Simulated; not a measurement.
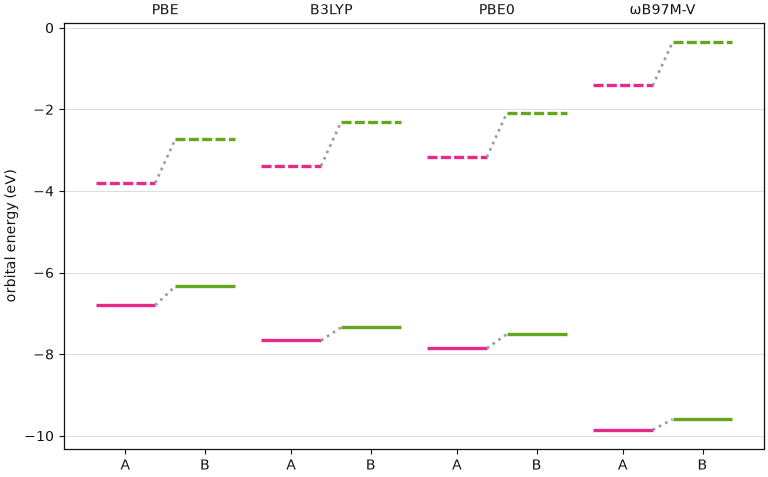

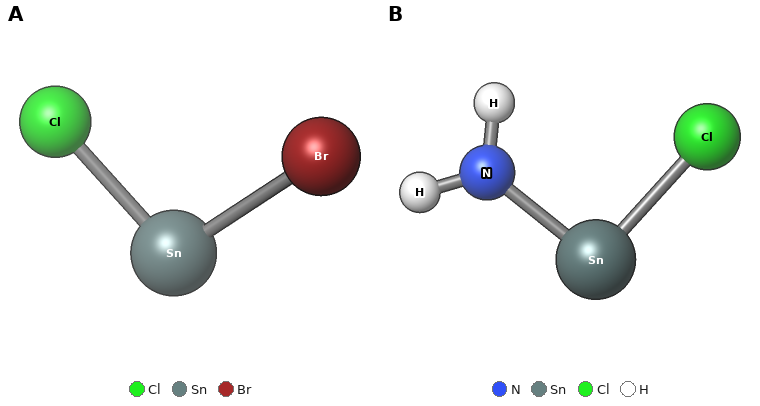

One change: A, SnBrCl (SMILES [Cl][Sn][Br]), becomes B, SnNH₂Cl (SMILES [NH2][Sn][Cl]). Br on Sn is replaced by NH₂. HOMO (solid) and LUMO (dashed) computed in def2-TZVPP at PBE0-D4/def2-TZVP geometries, both minima by their frequencies, gas phase.

> What does the change do to HOMO and LUMO?

PBE: the HOMO rises by 0.46 eV, the LUMO rises by 1.06 eV, and the separation goes from 3.00 to 3.60 eV. B3LYP: the HOMO rises by 0.32 eV, the LUMO rises by 1.08 eV, and the separation goes from 4.28 to 5.04 eV. PBE0: the HOMO rises by 0.34 eV, the LUMO rises by 1.08 eV, and the separation goes from 4.69 to 5.43 eV. ωB97M-V: the HOMO rises by 0.26 eV, the LUMO rises by 1.06 eV, and the separation goes from 8.44 to 9.25 eV.

> Do the functionals agree on the effect?

They agree on the direction for both levels; the HOMO shift lies between 0.26 and 0.46 eV and the LUMO shift between 1.06 and 1.08 eV, while the separations themselves differ by up to 5.6 eV between functionals.

Known limits of this run: core potentials past krypton; spin-orbit coupling is left out, and with Sn it can shift these values.
